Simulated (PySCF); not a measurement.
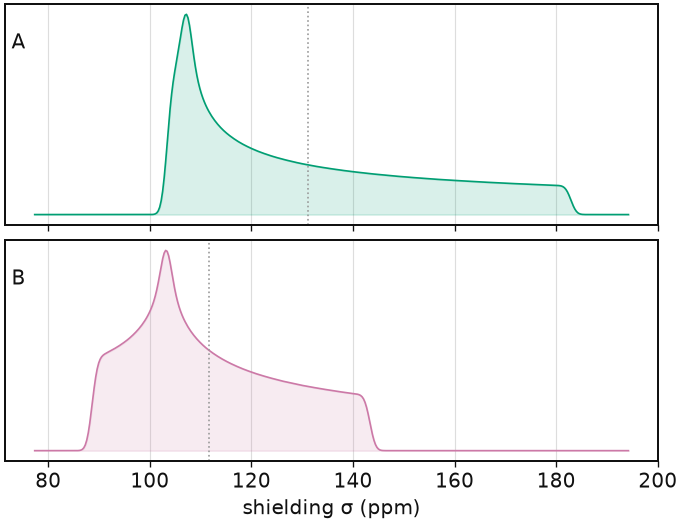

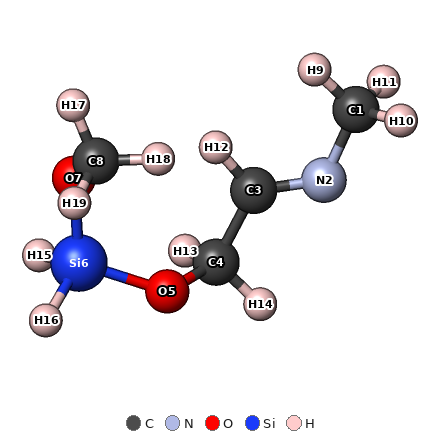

Static powder patterns (¹³C) from GIAO shielding tensors of C₄H₁₁NO₂Si, SMILES C/N=C/CO[SiH2]OC, PBE0/pcSseg-1 (IEF-PCM chloroform) with PySCF 2.14.0, at a PBE0-D3(BJ)/def2-SVP geometry (no frequency check); absolute shielding, one fixed geometry of the isolated molecule without any motion, no dipolar terms. The dotted line is the isotropic value; skew is 3(σiso − σ22)/span.

The panels belong to C4 and C8. Which is which?

panel A: C8, σ11, σ22, σ33 = 103, 107, 183 ppm, isotropic 131, span 80 ppm, skew 0.90; panel B: C4, σ11, σ22, σ33 = 89, 103, 143 ppm, isotropic 112, span 55 ppm, skew 0.47.

Caveats: one conformer of a flexible molecule.

Cost: the PBE0/pcSseg-1 NMR shielding run behind this (19 atoms in its input) took 35 s (wall time) on one thread of Arm Neoverse V1, with a peak memory of 1 GiB. The host was shared with other jobs.
